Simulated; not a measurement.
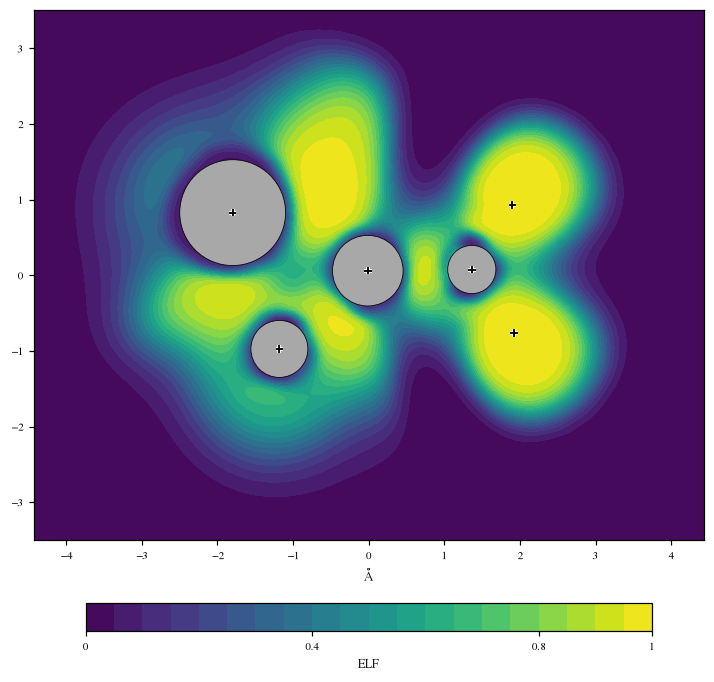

The ELF on a plane through atoms (crosses mark nuclei in the plane; grey discs cover the cores).

These are results of an electronic-structure code, RKS PBE0-D4/def2-TZVPP, not measurements.

Candidates:
A. CH$_{6}$BNSi (SMILES NB1C[SiH2]1)
B. C$_{2}$H$_{7}$BSi (SMILES [SiH3]B1CC1)
C. CH$_{7}$NOSi (SMILES N[SiH2]CO)

### Which candidate gave the map?

Candidate A: CH$_{6}$BNSi on the plane of atoms N1, B2 and Si4, which holds N, B, C, Si and H. B–N (1.38 Å): the ELF peaks at about 0.90 between the atoms, as expected for a polar covalent bond. C–B (1.56 Å): the ELF peaks at about 0.95 between the atoms, as expected for a covalent bond.

Time and hardware: 3 timed runs behind this (PBE0-D4/def2-TZVPP single point) took 3.5 to 4.2 s of wall time each, on 2 threads of Arm Neoverse V1. Shared hosts; development build.
